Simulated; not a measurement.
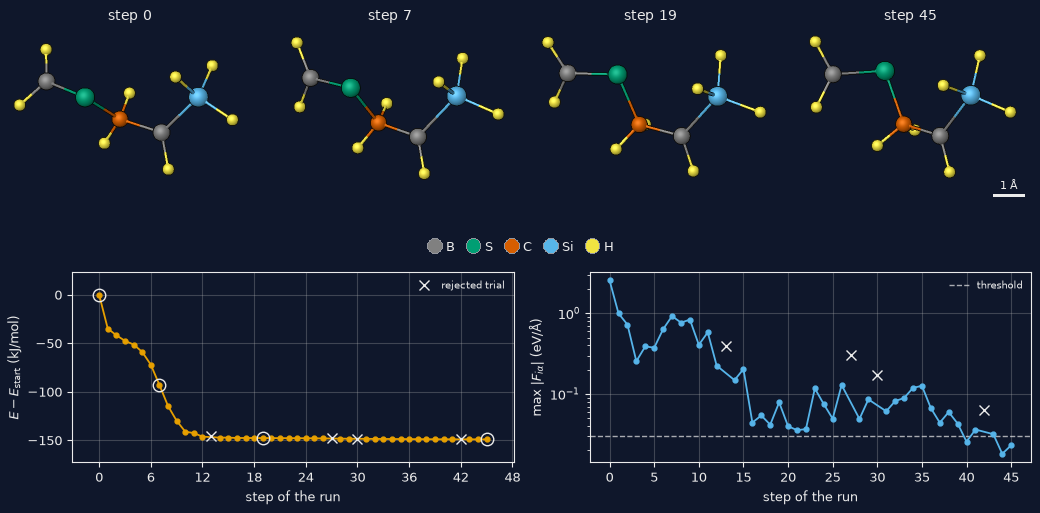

Frames of a relaxation of CH8B2SSi (coarse preliminary run), marked on the history of the run. Style: ball-and-stick. Shown at a tilt.

The start comes from a force field.

The calculation used RKS PBE-D4/def2-SVP. Set-up: force threshold 0.03 eV/Å; at most 200 steps.

### Describe the path.

The largest move after the best rigid fit is that of the S atom, 1.88 Å. By element the largest moves are S 1.88 Å, H 1.39 Å, C 0.42 Å, B 0.35 Å, Si 0.29 Å. Near-neighbour distances that change, for instance: B–Si 1.887 → 2.027 Å, B–S 1.837 → 1.764 Å, H–Si 1.447 → 1.506 Å, C–H 1.171 → 1.119 Å. Among the angles between lasting bonds that change: B–S–C 94.3° → 105.6°, S–B–H 125.1° → 115.3°, H–B–H 114.6° → 123.4°. Among other motions, groups turn about B–S by about 90°, C–S by about 65°, B–C by about 60°. After 41 accepted moves (45 points after the start) the energy has fallen by 148.9 kJ/mol. Largest force component: 2.6 eV/Å at the start, 0.023 eV/Å at the end. The line search rejected the trial steps at points 13, 27, 30, 42 of the run, counted from 0. The forces were under the threshold at step 40 (counted from 0), but the run went on from there. Cost: 51 s on 4 threads of Arm Neoverse V2, on a shared host. From step 0 to 7: an H atom moves most (0.78 Å), energy −92.8 kJ/mol. From step 7 to 19: the S atom moves most (0.82 Å), energy −54.7 kJ/mol. From step 19 to 45: an H atom moves most (1.16 Å), energy −1.34 kJ/mol.

```csv
step,"E − E(0), kJ/mol","largest force component, eV/Å",note
0,0.00,2.5557,
1,-34.77,0.9970,
2,-41.65,0.7256,
3,-47.39,0.2549,
4,-51.18,0.3893,
5,-58.82,0.3747,
6,-71.96,0.6362,
7,-92.84,0.9244,
8,-114.60,0.7669,
9,-129.77,0.8348,
10,-141.01,0.4071,
12,-146.13,0.2248,
14,-147.14,0.1487,
16,-147.51,0.0443,
17,-147.52,0.0543,
19,-147.59,0.0789,
21,-147.67,0.0357,
23,-147.71,0.1173,
25,-147.87,0.0494,
27,-147.17,0.3031,rejected
28,-148.17,0.0492,
30,-148.23,0.1731,rejected
32,-148.46,0.0818,
34,-148.56,0.1192,
36,-148.67,0.0669,
38,-148.79,0.0599,
39,-148.82,0.0431,
41,-148.88,0.0363,
43,-148.90,0.0318,
45,-148.92,0.0232,
```
